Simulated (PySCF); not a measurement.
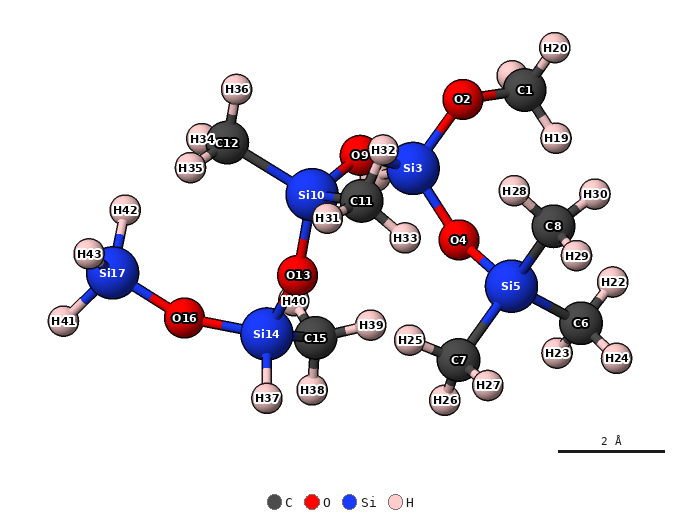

The structure as given in the input (ball-and-stick view, seen at a tilt; atoms are numbered from 1 in the order of the input). Bond lengths as drawn: C–H 1.08 to 1.09 Å, C–O 1.40 Å, C–Si 1.89 to 1.91 Å, H–Si 1.45 to 1.47 Å and O–Si 1.61 to 1.64 Å.

**NMR shielding calculation, with input and output: C₇H₂₆O₅Si₅**

System: C₇H₂₆O₅Si₅, SMILES CO[Si@@H](O[Si](C)(C)C)O[Si](C)(C)O[Si@H](C)O[SiH3].
Method: GIAO PBE0/6-31G* NMR shielding, non-relativistic, gas phase (PySCF 2.14.0).

The geometry comes from this level: GFN2-xTB. Figures and captions count atoms from 1; the log counts them from 0 in places.

### Input file
```
{"job": {"xc": "PBE0", "basis": "6-31G*", "kind": "nmr", "pop": false}, "charge": 0, "multiplicity": 1}
C     -0.939592    -2.188919    -3.577188
O     -0.340405    -2.253698    -2.318777
Si     0.287049    -0.993332    -1.523266
O     -0.730960     0.263893    -1.522634
Si    -2.200566     0.804733    -1.033432
C     -2.843823     1.848457    -2.495826
C     -1.971356     1.882365     0.517621
C     -3.351911    -0.678267    -0.702132
O      0.566684    -1.615932    -0.070421
Si     0.664373    -1.257721     1.513211
C     -0.978862    -1.653576     2.379686
C      2.135388    -2.242944     2.188838
O      0.888684     0.342919     1.691882
Si     1.721838     1.716050     1.465524
C      1.748052     2.302356    -0.330819
O      3.253563     1.514863     1.960802
Si     4.607112     0.728292     2.359603
H     -0.177698    -2.127222    -4.358082
H     -1.588080    -1.313065    -3.654423
H     -1.529549    -3.095035    -3.720339
H      1.503570    -0.465706    -2.117868
H     -3.003432     1.247242    -3.386486
H     -2.142600     2.635373    -2.757101
H     -3.788496     2.320677    -2.246988
H     -1.329091     1.389701     1.239939
H     -1.507309     2.833578     0.274294
H     -2.920584     2.098018     0.998241
H     -2.815668    -1.452317    -0.161272
H     -4.225018    -0.402927    -0.118295
H     -3.707890    -1.120958    -1.628811
H     -0.880868    -1.593944     3.459195
H     -1.312357    -2.657174     2.135557
H     -1.761440    -0.961695     2.082992
H      3.044436    -2.015292     1.640597
H      2.313125    -2.005407     3.232324
H      1.965011    -3.312156     2.116652
H      1.124829     2.628520     2.438048
H      1.868496     3.379912    -0.392474
H      0.828410     2.035558    -0.838790
H      2.570977     1.851260    -0.878876
H      5.583995     1.798023     2.565113
H      5.002531    -0.150579     1.255578
H      4.370618    -0.035703     3.584836
```

The first line tells a small driver script what to run in PySCF; the rest is the geometry in Å.

Run on 1 CPU thread, shared host.

Run as:
```bash
OMP_NUM_THREADS=1 python <driver script> task.json out
```

### Output
```
coarse grid: 37272 points
cycle   1  E = -2104.6792129397  dE =  1.969e+00  |g| = 1.568e+00  |ddm| = 5.829e+00
cycle   2  E = -2104.2173928388  dE =  4.618e-01  |g| = 2.195e+00  |ddm| = 2.963e+00
cycle   3  E = -2105.1543658776  dE = -9.370e-01  |g| = 2.101e-01  |ddm| = 1.919e+00
cycle   4  E = -2105.1637274525  dE = -9.362e-03  |g| = 5.712e-02  |ddm| = 2.130e-01
cycle   5  E = -2105.1644820580  dE = -7.546e-04  |g| = 1.537e-02  |ddm| = 5.304e-02
cycle   6  E = -2105.1645253226  dE = -4.326e-05  |g| = 3.876e-03  |ddm| = 1.422e-02
cycle   7  E = -2105.1645282492  dE = -2.927e-06  |g| = 6.570e-04  |ddm| = 3.534e-03
final grid: 333800 points
cycle   8  E = -2104.9761758539  dE = -4.969e-05  |g| = 1.605e-02  |ddm| = 3.858e-02
cycle   9  E = -2104.9761372330  dE =  3.862e-05  |g| = 2.125e-02  |ddm| = 2.845e-02
cycle  10  E = -2104.9762346127  dE = -9.738e-05  |g| = 1.956e-03  |ddm| = 1.645e-02
cycle  11  E = -2104.9762354224  dE = -8.097e-07  |g| = 1.154e-04  |ddm| = 1.623e-03
cycle  12  E = -2104.9762354248  dE = -2.394e-09  |g| = 8.127e-05  |ddm| = 2.340e-04
cycle  13  E = -2104.9762354261  dE = -1.330e-09  |g| = 2.877e-05  |ddm| = 9.235e-05
cycle  14  E = -2104.9762354262  dE = -1.655e-10  |g| = 5.144e-06  |ddm| = 2.571e-05
```

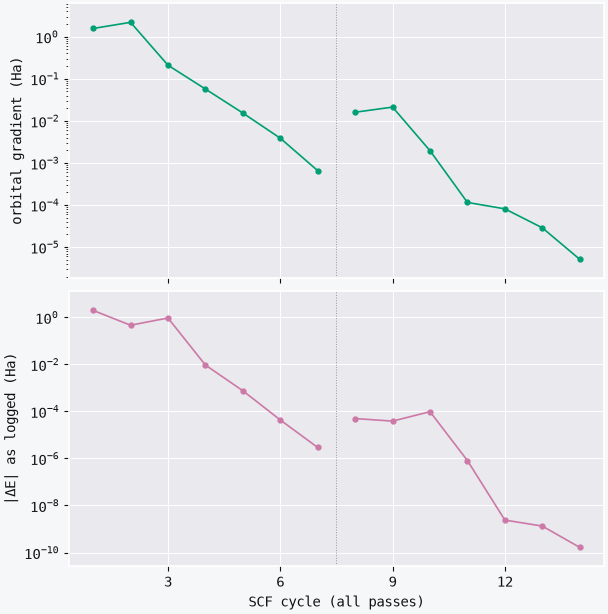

Convergence of the self-consistent field: orbital gradient and size of the energy change against the SCF cycle. The dotted line marks the change from a coarse to the final integration grid. The first 7 cycles use a coarse grid, the final grid takes over at cycle 8, and the field converges after 14 cycles in all.

```
converged SCF energy = -2104.9762354262

GIAO shielding tensors (ppm)
atom      isotropic    diamagn.    paramagn.     s11        s22        s33       span
  0 C      147.681     243.577     -95.897    122.759    128.586    191.697     68.938
  1 O      304.167     396.693     -92.526    243.518    317.491    351.494    107.976
  2 Si     466.158     889.365    -423.208    453.578    460.663    484.232     30.654
  3 O      248.651     406.147    -157.497    233.386    240.486    272.080     38.694
  4 Si     400.343     885.112    -484.768    386.077    397.952    417.001     30.924
  5 C      192.404     251.884     -59.480    185.476    189.805    201.932     16.456
  6 C      193.077     260.407     -67.330    183.328    196.538    199.364     16.036
  7 C      192.615     256.838     -64.223    183.625    193.060    201.160     17.535
  8 O      233.907     405.230    -171.323    191.699    234.510    275.511     83.812
  9 Si     426.236     887.610    -461.374    408.680    410.605    459.422     50.742
 10 C      193.135     257.546     -64.411    188.861    188.976    201.567     12.706
 11 C      193.149     255.150     -62.001    187.009    189.291    203.147     16.138
 12 O      230.328     405.737    -175.409    203.757    236.737    250.491     46.734
 13 Si     434.611     885.073    -450.462    415.503    424.527    463.804     48.301
 14 C      193.401     261.263     -67.863    185.921    192.246    202.035     16.114
 15 O      289.966     396.833    -106.867    245.417    288.913    335.568     90.151
 16 Si     433.710     881.352    -447.642    404.365    407.771    488.994     84.629
 17 H       28.561      28.791      -0.230     23.979     25.944     35.761     11.782
 18 H       28.560      30.868      -2.308     22.724     29.359     33.597     10.873
 19 H       28.602      29.398      -0.797     24.601     25.860     35.343     10.743
 20 H       27.493      37.813     -10.320     23.472     26.015     32.992      9.520
 21 H       32.185      30.663       1.522     27.621     30.645     38.290     10.669
 22 H       32.123      32.087       0.036     27.582     30.827     37.960     10.377
 23 H       32.547      29.358       3.189     28.368     29.715     39.559     11.191
 24 H       31.477      40.870      -9.393     27.014     28.144     39.272     12.258
 25 H       32.181      36.379      -4.198     28.714     30.467     37.363      8.649
 26 H       32.556      33.948      -1.392     28.423     29.569     39.676     11.253
 27 H       31.884      37.384      -5.500     27.578     30.688     37.385      9.807
 28 H       32.380      32.338       0.042     28.370     29.326     39.444     11.073
 29 H       31.984      32.624      -0.639     28.324     29.609     38.021      9.697
 30 H       32.314      32.418      -0.104     27.989     29.758     39.195     11.207
 31 H       32.347      33.699      -1.352     28.876     29.745     38.418      9.542
 32 H       32.101      37.909      -5.808     27.234     30.843     38.225     10.991
 33 H       32.046      35.647      -3.601     28.051     30.384     37.705      9.654
 34 H       32.317      32.333      -0.015     28.877     29.648     38.427      9.550
 35 H       32.203      31.598       0.605     27.606     30.074     38.930     11.323
 36 H       27.080      32.591      -5.511     23.115     25.385     32.741      9.626
 37 H       32.317      32.924      -0.607     27.886     29.582     39.483     11.598
 38 H       31.618      41.058      -9.440     25.700     28.719     40.436     14.736
 39 H       32.235      36.989      -4.754     29.538     29.795     37.372      7.834
 40 H       26.985      27.284      -0.299     22.886     24.894     33.175     10.289
 41 H       26.874      31.843      -4.969     23.438     26.012     31.172      7.734
 42 H       26.912      29.345      -2.434     23.020     26.240     31.475      8.455
```

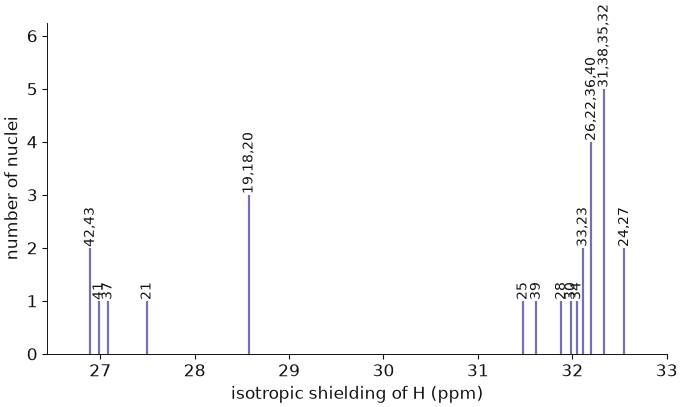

Isotropic shieldings of the hydrogen nuclei in this fixed geometry, labelled by atom number; shielding grows to the right, so chemical shift grows to the left. The least shielded is H42 (26.9 ppm), the most shielded H27 (32.6 ppm).

### Results in brief

```json
{"quantity": "outcome", "value": "converged"}
{"quantity": "total energy", "value": "−2104.976235 hartree"}
{"quantity": "HOMO", "value": "−7.78 eV"}
{"quantity": "LUMO", "value": "0.71 eV"}
{"quantity": "dipole moment", "value": "1.37 D"}
{"quantity": "isotropic shielding, C", "value": "147.7 to 193.4 ppm"}
{"quantity": "isotropic shielding, O", "value": "230.3 to 304.2 ppm"}
{"quantity": "isotropic shielding, Si", "value": "400.3 to 466.2 ppm"}
{"quantity": "isotropic shielding, H", "value": "26.9 to 32.6 ppm"}
{"quantity": "wall time", "value": "3 min"}
{"quantity": "peak memory", "value": "2 GiB"}
```

Hardware used: one thread of Intel Xeon Platinum 8559C. The machine was shared with other jobs.
